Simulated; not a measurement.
# Bands of puckered SnSe 3 layers along high-symmetry lines

Puckered SnSe 3 layers; a = 4.311 Å and b = 4.232 Å in the plane. These bands were computed with PBE (a plane-wave cutoff of 420 eV and 10 × 10 × 1 k-points). Zero is the top of the valence band.

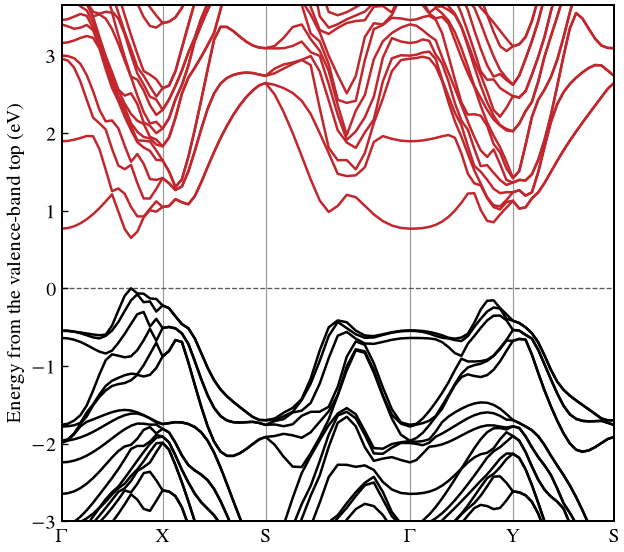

Both band edges lie between X and Γ (about 31 % of the way from X) on this path. The smallest gap on the path, 0.65 eV, is a vertical one to within 0.01 eV. Spin–orbit coupling is left out.

| point | highest filled (eV) | lowest empty (eV) | difference (eV) |
| --- | --- | --- | --- |
| Γ | −0.54 | 0.77 | 1.31 |
| X | −0.22 | 1.05 | 1.27 |
| S | −1.70 | 2.64 | 4.34 |
| Y | −0.42 | 1.13 | 1.55 |

Run time: 4.1 min on 4 threads of Arm Neoverse V1, shared host (SCF, bands and DOS, PBE-D3(BJ), SnSe, 12 atoms, k-mesh 10×10×1, cutoff 420 eV).
